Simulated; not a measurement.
## 1T-GeBr2 monolayer in a perpendicular field

Aim: how the 1T-GeBr2 monolayer screens a field along its normal, and what the field does to its bands. A positive field points along +c.

Method: plane-wave DFT, PBE-D3(BJ), built-in PAW.

### 1. Starting point

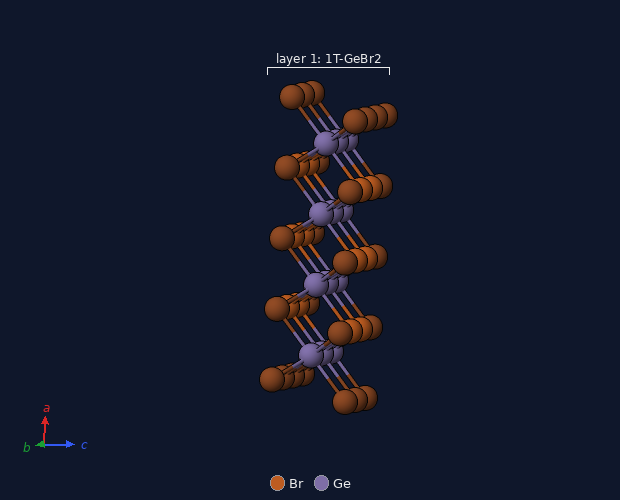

The starting structure, seen from the side, with the c axis across the page (bromine orange, germanium purple). 3×2×1 cells are drawn. Some periodic images of atoms are drawn too.

The cell holds 3 atoms: 2 Br and 1 Ge. Cell: a = 3.289 Å, b = 3.289 Å, c = 36.603 Å, α = 90.0°, β = 90.0°, γ = 120.0°. Vacuum lies along c.

As a file:

```cif
data_structure
_symmetry_space_group_name_H-M 'P 1'
_symmetry_Int_Tables_number 1
_cell_length_a 3.2887
_cell_length_b 3.2887
_cell_length_c 36.6031
_cell_angle_alpha 90.000
_cell_angle_beta 90.000
_cell_angle_gamma 120.000
_cell_volume 342.85
loop_
_atom_site_label
_atom_site_type_symbol
_atom_site_fract_x
_atom_site_fract_y
_atom_site_fract_z
_atom_site_occupancy
Br1 Br 0.66667 0.33333 0.46171 1
Ge2 Ge 0.00000 0.00000 0.50000 1
Br3 Br 0.33333 0.66667 0.53829 1
```

### 2. Relaxing the slab

The starting cell is a guess, so the in-plane lattice and the atoms are relaxed first, with the slab cut off from its images along the normal.

input.yaml

```yaml
crystal:
  lattice:
    - [3.28874, 0.0, 0.0]
    - [-1.64437, 2.8481323864, 0.0]
    - [0.0, 0.0, 36.6030909648]
  atoms:
    - { symbol: Br, position: [0.6666666667, 0.3333333333, 0.4617096413] }
    - { symbol: Ge, position: [0.0, 0.0, 0.5] }
    - { symbol: Br, position: [0.3333333333, 0.6666666667, 0.5382903587] }
  periodic: [true, true, false]
kpoints:
  mp_grid: { grid: [12, 12, 1] }
hamiltonian:
  xc: pbe
  dispersion: d3bj
scf:
  occupations: { method: fermi_dirac, width: 0.05 }
  convergence: { dr2_threshold: 1.0e-09 }
relax:
  f_tol: 0.004
  max_steps: 90
  cell: {}
output:
  write_potential: true
  write_density: true
  volumetric_format: npy
```

The run is started by

```console
dft run input.yaml --threads 2 --pin off --max-ram 3072MiB --backend cpu --events-out ev --progress --plain --runs-dir out
```

Numbers of over 12 decimals in the logs are rounded to 6 here.

Output:

```text
Warning: relax.cell: scf.convergence.dr2_threshold = 1e-9 eV is looser than the 1.83017067551e-10 eV advised for a relaxation that steers and ends on the stress (1e-10 eV for each atom of the cell: 3, times the square of relax.cell.stress_2d_tol = 0.05 N/m over 12.8 Å (the atoms' height at the walk's start and 5 Å past either face), 3.905e-2 GPa, over a crystal's default 0.05). What an SCF threshold leaves in a stress goes as its square root, and in the free energy as the threshold itself, and one threshold admits the most on a small cell: [figures from the program's tests cut] Set scf.convergence.dr2_threshold to 1.83017067551e-10 eV or tighter. [rest of the remark cut]
Engine: dft, aarch64-unknown-linux-gnu
Pseudopotentials: kind: paw
Pseudopotential: Br, paw, valence charge 7, recommended cutoff 420 eV (normal), Br.paw
Pseudopotential: Ge, paw, valence charge 14, recommended cutoff 420 eV (normal), Ge.paw
Functional definition: PBE
  parameter kappa = 0.804
  parameter beta = 0.066725
  exchange = pbe_x(kappa = kappa, mu = beta*pi^2/3)
  correlation = pbe_c(beta = beta)
Crystal: 3 atoms, lattice volume = 342.853 Å³
Basis set: ecut = 420 eV, 6795 PW (Γ), exchange–correlation on 48×48×500 points (8 copies of the dense FFT grid, shifted against one another)
Bands: 18, of which v1, the nominal top of the filled ones, is band 14 counted from 1 (13 counted from 0)
Symmetry: 12 space group operations
Space group: P-3m1 (ITA 164), of the structure as read, at distance tolerance 7.0e-5 Å
k-points: 19 of 144
Non-local potential: Br, projectors of the file, l = 0: 2, l = 1: 2, l = 2: 2
Non-local potential: Ge, projectors of the file, l = 0: 2, l = 1: 2, l = 2: 3, l = 3: 1
PAW form: soft (Blöchl's): semilocal exchange-correlation on the pseudo side does not see the compensation charge
PAW one-centre angular grid: Br, 110 points (default); XC on 64 Gauss nodes
PAW one-centre angular grid: Ge, 590 points (default); XC on 64 Gauss nodes
Initial density: superposition of atomic densities (neutral atoms: chi_scale 0, normalization atom), corrected by the library's trained network
Initial wavefunctions: pseudopotential atomic-orbital guess
Functional: x = pbe(κ = 0.804, μ = 0.219515), c = pbe(β = 0.066725)
SCF iter   1: F=—  HF=-9859.256758 eV  |F-HF|=—  |Δ(HF+E_count)|=         —  Δρ=1.59e-3  dr2=1.32e-2  ethr=1.77e-3  ⟨swp⟩=16.5  Hψ=3508  notcnv=0
preconditioner: auto → Resta (q_TF=auto, 1.797 Å⁻¹)  ε∞=1.5  [insulator: Δε(μ)=1.073 eV  Ē_g=11.666 eV  σ=0.050 eV  W_gap=1.00  n_scr=20 (ndim 8)  ℏωp=8.3 eV  f_vac=0.812  D(μ)=0.00/eV (n_scr^D=0)  ε∞_Penn≈1.5  vacuum switching on, ρ_ref=9.9e-3 e/Å³]
SCF iter   2: F=—  HF=-9859.258718 eV  |F-HF|=—  |Δ(HF+E_count)|=   1.96e-3  Δρ=9.27e-4  dr2=2.05e-3  ethr=4.71e-5  ⟨swp⟩=3.6  Hψ=1081  notcnv=0
SCF iter   3: F=—  HF=-9859.259880 eV  |F-HF|=—  |Δ(HF+E_count)|=   1.16e-3  Δρ=3.24e-4  dr2=4.93e-4  ethr=7.33e-6  ⟨swp⟩=2.8  Hψ=732  notcnv=0
SCF iter   4: F=—  HF=-9859.260382 eV  |F-HF|=—  |Δ(HF+E_count)|=   5.01e-4  Δρ=6.57e-5  dr2=3.65e-5  ethr=1.76e-6  ⟨swp⟩=4.0  Hψ=780  notcnv=0
SCF iter   5: F=—  HF=-9859.260396 eV  |F-HF|=—  |Δ(HF+E_count)|=   1.48e-5  Δρ=3.43e-5  dr2=6.94e-6  ethr=1.31e-7  ⟨swp⟩=2.9  Hψ=720  notcnv=0
SCF iter   6: F=—  HF=-9859.260391 eV  |F-HF|=—  |Δ(HF+E_count)|=   5.47e-6  Δρ=1.12e-5  dr2=5.19e-7  ethr=2.48e-8  ⟨swp⟩=3.2  Hψ=755  notcnv=0
SCF iter   7: F=—  HF=-9859.260326 eV  |F-HF|=—  |Δ(HF+E_count)|=   6.52e-5  Δρ=2.34e-6  dr2=2.00e-8  ethr=1.85e-9  ⟨swp⟩=3.6  Hψ=761  notcnv=0
SCF iter   8: F=-9859.260326 eV  HF=-9859.260326 eV  |F-HF|=2.15e-9  |Δ(HF+E_count)|=   4.99e-8  Δρ=2.99e-7  dr2=4.11e-10  ethr=3.57e-12  ⟨swp⟩=11.6  Hψ=3461  notcnv=0
SCF 1 converged in 8 iterations: F = -9859.260326 eV  dr2 = 4.11e-10
  greatest PAW one-centre occupation: 0.999 electrons in one spin orbital (limit 2), on the Ge atom at site 1 (counted from 0), in its partial waves of l = 2
relax step   1: F+E_penalty+E_count = -9859.26032589 eV  Δ(F+E_penalty+E_count) = +0.000e0 eV  max|allowed force component| = 5.859e0 eV/Å  Δτ_max = 0.0000 Å  P = +34.643 N/m  Ω = 342.853 Å³  fix = [c, alpha, beta]  reactions: c +0.000 N/m  (8 SCF iters, accepted)
Crystal: 3 atoms, lattice volume = 355.603 Å³
Basis set: ecut = 420 eV, 7011 PW (Γ), exchange–correlation on 48×48×500 points (8 copies of the dense FFT grid, shifted against one another)
Initial density: handed on by an earlier stage of this run
Initial wavefunctions: those handed on with the density
iter 1 solved again at ethr=5.72e-4 eV; its pass at ethr=3.10e-3 eV (dr2=1.60e-1 eV) is discarded
SCF iter   1: F=—  HF=-9861.605059 eV  |F-HF|=—  |Δ(HF+E_count)|=         —  Δρ=3.88e-3  dr2=1.59e-1  ethr=5.72e-4  ⟨swp⟩=2.0  Hψ=2781  notcnv=0
preconditioner: auto → Resta (q_TF=auto, 1.786 Å⁻¹)  ε∞=1.5  [insulator: Δε(μ)=2.180 eV  Ē_g=11.419 eV  σ=0.050 eV  W_gap=1.00  n_scr=20 (ndim 8)  ℏωp=8.4 eV  f_vac=0.800  D(μ)=0.00/eV (n_scr^D=0)  ε∞_Penn≈1.5  vacuum switching on, ρ_ref=9.5e-3 e/Å³]
SCF iter   2: F=—  HF=-9861.579778 eV  |F-HF|=—  |Δ(HF+E_count)|=   2.53e-2  Δρ=1.70e-3  dr2=3.65e-2  ethr=5.68e-4  ⟨swp⟩=3.8  Hψ=697  notcnv=0
SCF iter   3: F=—  HF=-9861.572313 eV  |F-HF|=—  |Δ(HF+E_count)|=   7.46e-3  Δρ=9.64e-4  dr2=2.07e-3  ethr=1.30e-4  ⟨swp⟩=2.7  Hψ=588  notcnv=0
SCF iter   4: F=—  HF=-9861.572973 eV  |F-HF|=—  |Δ(HF+E_count)|=   6.60e-4  Δρ=2.01e-4  dr2=9.77e-5  ethr=7.40e-6  ⟨swp⟩=2.3  Hψ=608  notcnv=0
SCF iter   5: F=—  HF=-9861.572929 eV  |F-HF|=—  |Δ(HF+E_count)|=   4.38e-5  Δρ=6.48e-5  dr2=1.05e-5  ethr=3.49e-7  ⟨swp⟩=3.1  Hψ=715  notcnv=0
SCF iter   6: F=—  HF=-9861.572936 eV  |F-HF|=—  |Δ(HF+E_count)|=   6.65e-6  Δρ=1.18e-5  dr2=9.38e-7  ethr=3.76e-8  ⟨swp⟩=2.9  Hψ=604  notcnv=0
SCF iter   7: F=—  HF=-9861.572871 eV  |F-HF|=—  |Δ(HF+E_count)|=   6.50e-5  Δρ=1.92e-6  dr2=8.93e-9  ethr=3.35e-9  ⟨swp⟩=3.1  Hψ=597  notcnv=0
SCF iter   8: F=-9861.572871 eV  HF=-9861.572871 eV  |F-HF|=2.11e-10  |Δ(HF+E_count)|=   1.51e-8  Δρ=3.70e-7  dr2=4.36e-10  ethr=3.57e-12  ⟨swp⟩=13.3  Hψ=3195  notcnv=0
SCF 2 converged in 8 iterations: F = -9861.572871 eV  dr2 = 4.36e-10
relax step   2: F+E_penalty+E_count = -9861.57287087 eV  Δ(F+E_penalty+E_count) = -2.313e0 eV  max|allowed force component| = 3.056e0 eV/Å  Δτ_max = 0.1957 Å  P = +20.622 N/m  Ω = 355.603 Å³  energy of the carried Pulay correction = -4.325e-4 eV  fix = [c, alpha, beta]  reactions: c +0.000 N/m  (8 SCF iters, accepted)
Crystal: 3 atoms, lattice volume = 390.850 Å³
Basis set: ecut = 420 eV, 7605 PW (Γ), exchange–correlation on 48×48×500 points (8 copies of the dense FFT grid, shifted against one another)
[...]
SCF iter   9: F=-9862.948573 eV  HF=-9862.948573 eV  |F-HF|=6.28e-10  |Δ(HF+E_count)|=  9.24e-10  Δρ=2.39e-7  dr2=1.46e-10  ethr=3.57e-12  ⟨swp⟩=12.1  Hψ=2873  notcnv=0
SCF 3 converged in 9 iterations: F = -9862.948573 eV  dr2 = 1.46e-10
relax step   3: F+E_penalty+E_count = -9862.94857297 eV  Δ(F+E_penalty+E_count) = -1.376e0 eV  max|allowed force component| = 9.280e-1 eV/Å  Δτ_max = 0.1340 Å  P = +9.179 N/m  Ω = 390.850 Å³  energy of the carried Pulay correction = -1.550e-3 eV  fix = [c, alpha, beta]  reactions: c +0.000 N/m  (9 SCF iters, accepted)
[... from here on, the SCF cycles and remarks between the steps are left out ...]
relax step   4: F+E_penalty+E_count = -9863.36338407 eV  Δ(F+E_penalty+E_count) = -4.148e-1 eV  max|allowed force component| = 2.979e-1 eV/Å  Δτ_max = 0.0052 Å  P = +4.260 N/m  Ω = 427.347 Å³  energy of the carried Pulay correction = -2.601e-3 eV  fix = [c, alpha, beta]  reactions: c +0.000 N/m  (8 SCF iters, accepted)
relax step   5: F+E_penalty+E_count = -9863.51574839 eV  Δ(F+E_penalty+E_count) = -1.524e-1 eV  max|allowed force component| = 4.883e-2 eV/Å  Δτ_max = 0.0374 Å  P = +0.949 N/m  Ω = 465.427 Å³  energy of the carried Pulay correction = -3.597e-3 eV  fix = [c, alpha, beta]  reactions: c +0.000 N/m  (8 SCF iters, accepted)
relax step   6: F+E_penalty+E_count = -9863.52475416 eV  Δ(F+E_penalty+E_count) = -9.006e-3 eV  max|allowed force component| = 6.946e-4 eV/Å  Δτ_max = 0.0162 Å  P = -0.011 N/m  Ω = 478.116 Å³  energy of the carried Pulay correction = -3.909e-3 eV  fix = [c, alpha, beta]  reactions: c -0.000 N/m  (7 SCF iters, accepted)
relax step   7: F+E_penalty+E_count = -9863.58453201 eV  Δ(F+E_penalty+E_count) = -5.978e-2 eV  max|allowed force component| = 1.009e-3 eV/Å  Δτ_max = 0.0000 Å  P = +1.049 N/m  Ω = 478.116 Å³  fix = [c, alpha, beta]  reactions: c +0.000 N/m  stress off target by 1.05e0 N/m on what of the cell is left free  SCF on the basis re-selected at this cell (its energy is not comparable with the rows above)  (8 SCF iters)
relax step   8: F+E_penalty+E_count = -9863.60414369 eV  Δ(F+E_penalty+E_count) = -1.961e-2 eV  max|allowed force component| = 1.809e-2 eV/Å  Δτ_max = 0.0273 Å  P = +0.401 N/m  Ω = 494.008 Å³  energy of the carried Pulay correction = -2.960e-4 eV  fix = [c, alpha, beta]  reactions: c +0.000 N/m  (7 SCF iters, accepted)
relax step   9: F+E_penalty+E_count = -9863.60815853 eV  Δ(F+E_penalty+E_count) = -4.015e-3 eV  max|allowed force component| = 5.619e-2 eV/Å  Δτ_max = 0.0402 Å  P = +0.146 N/m  Ω = 506.790 Å³  energy of the carried Pulay correction = -6.126e-4 eV  fix = [c, alpha, beta]  reactions: c +0.000 N/m  (7 SCF iters, accepted)
relax step  10: F+E_penalty+E_count = -9863.60879443 eV  Δ(F+E_penalty+E_count) = -6.359e-4 eV  max|allowed force component| = 3.775e-3 eV/Å  Δτ_max = 0.0108 Å  P = -0.019 N/m  Ω = 507.677 Å³  energy of the carried Pulay correction = -6.376e-4 eV  fix = [c, alpha, beta]  reactions: c -0.000 N/m  (7 SCF iters, accepted)
iter 1 solved again at ethr=3.34e-6 eV; its pass at ethr=3.10e-3 eV (dr2=9.34e-4 eV) is discarded
SCF iter   1: F=—  HF=-9863.588074 eV  |F-HF|=—  |Δ(HF+E_count)|=         —  Δρ=3.69e-4  dr2=1.87e-5  ethr=3.34e-6  ⟨swp⟩=4.2  Hψ=3807  notcnv=0
preconditioner: auto → Resta (q_TF=auto, 1.683 Å⁻¹)  ε∞=1.5  [insulator: Δε(μ)=2.387 eV  Ē_g=9.801 eV  σ=0.050 eV  W_gap=1.00  n_scr=18 (ndim 8)  ℏωp=7.0 eV  f_vac=0.803  D(μ)=0.00/eV (n_scr^D=0)  ε∞_Penn≈1.5  vacuum switching on, ρ_ref=7.0e-3 e/Å³]
SCF iter   2: F=—  HF=-9863.602224 eV  |F-HF|=—  |Δ(HF+E_count)|=   1.41e-2  Δρ=1.85e-4  dr2=6.49e-6  ethr=6.67e-8  ⟨swp⟩=3.3  Hψ=837  notcnv=0
SCF iter   3: F=—  HF=-9863.607579 eV  |F-HF|=—  |Δ(HF+E_count)|=   5.35e-3  Δρ=7.56e-5  dr2=1.41e-6  ethr=2.32e-8  ⟨swp⟩=3.0  Hψ=728  notcnv=0
SCF iter   4: F=—  HF=-9863.609136 eV  |F-HF|=—  |Δ(HF+E_count)|=   1.56e-3  Δρ=1.02e-5  dr2=4.38e-8  ethr=5.03e-9  ⟨swp⟩=3.2  Hψ=749  notcnv=0
SCF iter   5: F=—  HF=-9863.609205 eV  |F-HF|=—  |Δ(HF+E_count)|=   6.90e-5  Δρ=7.62e-7  dr2=2.68e-9  ethr=1.56e-10  ⟨swp⟩=3.6  Hψ=731  notcnv=0
SCF iter   6: F=-9863.609206 eV  HF=-9863.609206 eV  |F-HF|=1.24e-8  |Δ(HF+E_count)|=   6.31e-7  Δρ=2.39e-7  dr2=3.43e-10  ethr=3.57e-12  ⟨swp⟩=17.2  Hψ=3078  notcnv=0
SCF 11 converged in 6 iterations: F = -9863.609206 eV  dr2 = 3.43e-10
relax step  11: F+E_penalty+E_count = -9863.60920610 eV  Δ(F+E_penalty+E_count) = -4.117e-4 eV  max|allowed force component| = 3.814e-3 eV/Å  Δτ_max = 0.0000 Å  P = -0.027 N/m  Ω = 507.677 Å³  fix = [c, alpha, beta]  reactions: c -0.000 N/m  stress off target by 2.71e-2 N/m on what of the cell is left free  SCF on the basis re-selected at this cell (its energy is not comparable with the rows above)  (6 SCF iters)
basis re-selected at this cell: Δ(F+E_penalty+E_count) = -4.117e-4 eV, ΔP = -0.008 N/m vs the last step (what re-selecting the basis moved, of the pressure what is left beyond the Pulay correction that the steps carried, after the strain that the cell walked since its last selection, with what the two solves' SCF thresholds leave and, on support functions, any second-order correction that the steps lacked; it is no m [...]
WARN: The input density's exchange-correlation potential varies sharply where the density is thin. Do not read a vacuum level from v_tot or v_xc, or from such a field of the output density. On a cell that repeats whose density bears no net charge and no dipole along the vacuum's axis use v_es (v_loc + v_h of the components); under efield.dipole_correction with no amplitude use v_es + v_field, which holds any external [...]
SCF converged after 6 iterations
Free energy (F): -9863.609206 eV
Harris-Foulkes:  -9863.609206 eV  (|F-HF|=1.24e-8)
Internal energy: -9863.609206 eV  (E = F + TS)
E sigma→0 (E₀):  -9863.609206 eV
Fermi energy:    -5.212064 eV
--- Per-component energies (eV) ---
  E_band       = -514.210981
  E_kinetic    = 373.290041
  E_local      = -42414.173195  (includes V_loc(G=0)·N_el)
  E_nonlocal   = 552.107113
  E_hartree    = 20782.639572
  E_xc         = -602.669753
  E_vxc        = -268.888449  (∫ρ·V_xc dr)
  E_paw        = -6505.516259  (= ΣΔE_a)
  E_vpaw       = -321.825503  (= ΣTr[D̂ρ^β])
  E_aug_tail   = 0.000289  (compensation charges beyond the density's cutoff)
  E_ewald      = 17951.241811
  E_disp       = -0.528825  (pairwise vdW)
  E_smearing   = -0.000000  (= −TS)
  E_closure    = -0.000000  (closes the sum)
  Σ components = -9863.609206   (vs F -9863.609206, Δ=0.00e0)
--- Forces (eV/Å), atoms counted from 1 ---
  atom   1  Br     0.00000000     0.00000000     0.00381390
  atom   2  Ge     0.00000000     0.00000000     0.00000000
  atom   3  Br    -0.00000000    -0.00000000    -0.00381390
  max |Σ_I F_I| component: 5.55e-17 eV/Å
--- 2D stress c σ (N/m, compression-positive) ---
       -0.027054       0.000000      -0.000000
        0.000000      -0.027054       0.000000
       -0.000000       0.000000      -0.000000
  P = ½ c Tr σ = -0.0271 N/m
--- Band table (eV; the first three rows and the last of 19) ---
  k-point 0: bands = [... 10 lower, -7.8612, -7.7234, -7.7234, -6.9830, -4.0994, -2.9111, -2.9111, -0.5167]
  k-point 1: bands = [... 10 lower, -8.0139, -7.9045, -7.6646, -6.7313, -3.8397, -2.9839, -2.8348, -0.3779]
  k-point 2: bands = [... 10 lower, -8.2700, -8.1191, -7.6536, -6.5137, -3.4940, -2.8223, -2.6487, -0.1755]
  k-point 18: bands = [... 10 lower, -9.5827, -8.1122, -8.1122, -6.6166, -2.3797, -2.3797, -1.7236, 1.8020]
--- Relaxed structure (9 steps of the walk, 9 accepted, 2 SCFs on fresh bases) ---
  F+E_penalty+E_count = -9863.60920610 eV   max|allowed force component| = 3.814e-3 eV/Å   (the final SCF, on the basis selected at the relaxed cell)
  cell:  # Å, volume = 507.6770 Å³
    - [4.001930, 0.0, 0]
    - [-2.000965, 3.465773, 0]
    - [0, 0, 36.6030909648]
  atoms:
    - { symbol: Br, position: [0.666667, 0.333333, 0.455573] }
    - { symbol: Ge, position: [0, 0, 0.500000] }
    - { symbol: Br, position: [0.333333, 0.666667, 0.544427] }
```

It took 44 s on 2 threads of Arm Neoverse V2, shared host; peak memory 0.69 GiB; 86 s of CPU time.

Relaxation path:

```csv
step,energy less that of the first step (eV),largest force component (eV/Å),volume (Å³)
1,0.0000,5.8589,342.85
2,-2.3125,3.0561,355.60
3,-3.6882,0.9280,390.85
4,-4.1031,0.2979,427.35
5,-4.2554,0.0488,465.43
6,-4.2644,0.0007,478.12
7*,-4.3242,0.0010,478.12
8,-4.3438,0.0181,494.01
9,-4.3478,0.0562,506.79
10,-4.3485,0.0038,507.68
11*,-4.3489,0.0038,507.68
```

Relaxation steps marked * repeat the geometry before them on a plane-wave basis chosen anew for their cell, so energy and pressure can jump there.

Forces are held to the 12 operations that the run works with; a distortion that breaks them can't arise in this run.

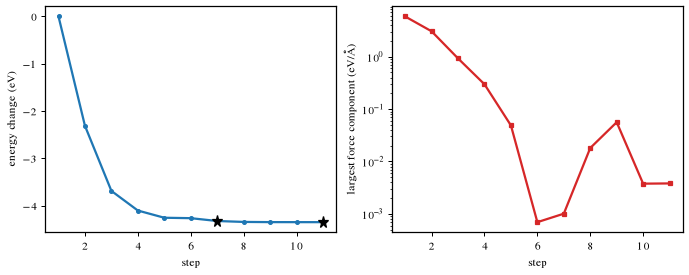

Energy and largest force along the relaxation. Stars mark steps on a basis chosen anew.

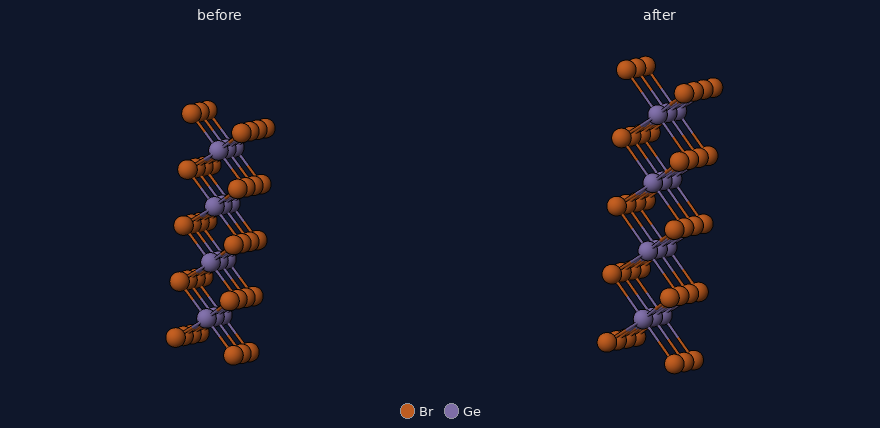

Before and after, at one scale.

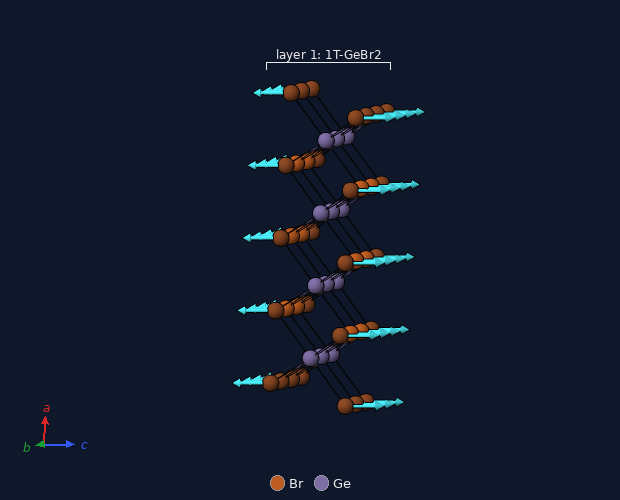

Displacements in the relaxation, exaggerated, measured against the changing cell; the longest in the cell stands for 0.22 Å. 3×2×1 cells are drawn. Some periodic images of atoms are drawn too.

```csv
cell as run,before,after,change
a (Å),3.289,4.002,+21.7 %
b (Å),3.289,4.002,+21.7 %
```

The atoms that moved most (Å, along periodic axes as changes of fractional coordinates times the final cell, across vacuum about the mean position):

```csv
atom,dx,dy,dz,length
Br1,0.000,0.000,-0.225,0.225
Br3,0.000,0.000,0.225,0.225
```

Final coordinates:

```xyz
3
Lattice="4.0019 0.0000 0.0000 -2.0010 3.4658 0.0000 0.0000 0.0000 36.6031" Properties=species:S:1:pos:R:3
Br    2.0010    1.1553   16.6754
Ge    0.0000    0.0000   18.3015
Br    0.0000    2.3105   19.9277
```

This step gave:

```yaml
gap_on_the_k_mesh: 2.387 eV
```

The lattice constant a goes from 3.289 to 4.002 Å.

(Part 1 of 2 ends here.)

[Logs are printed without paths, hosts, clocks, repeated set-up lines and the standing remarks that a program may print on its own settings, such as how far it seeks lower states.]

[Hosts, paths, dates, database ids (printed as entryN), source tags and the programs' standing remarks are cut or masked in the printed files.]

[Maps of the electrostatic potential energy from the program leave out the sawtooth potential of an applied field or a dipole correction, so their vacuum need not be flat; planar profiles and work functions include it.]
